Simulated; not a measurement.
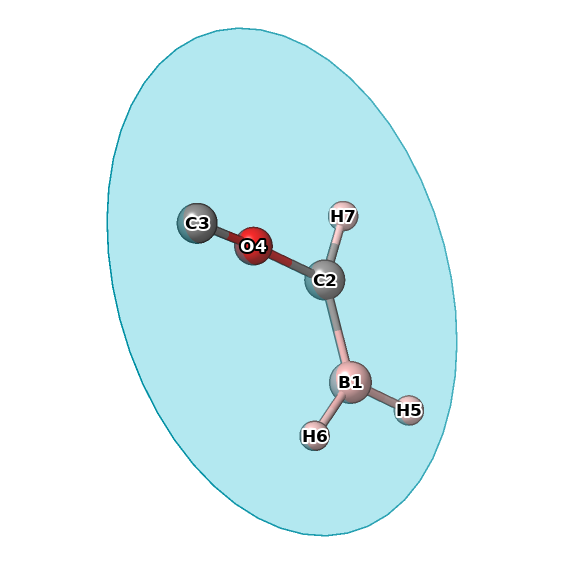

A disc through the centre of mass is drawn in. Atoms fade into the background with distance from the viewer. The geometry was computed by an optimisation with PBE0-D4/def2-TZVP. No frequency run is at hand to confirm it as a minimum.

Q: Is the plane of the disc a mirror plane of the structure?

A: Yes. The reflection leaves B1, C2, C3, O4, H5, H6, H7 in place. The point group is Cs.

Timing: the PBE0-D4/def2-TZVP run behind this (7 atoms in its input) needed 19 s on 2 threads of Arm Neoverse V2. The host was shared, so the time is rough. The program was a development build.
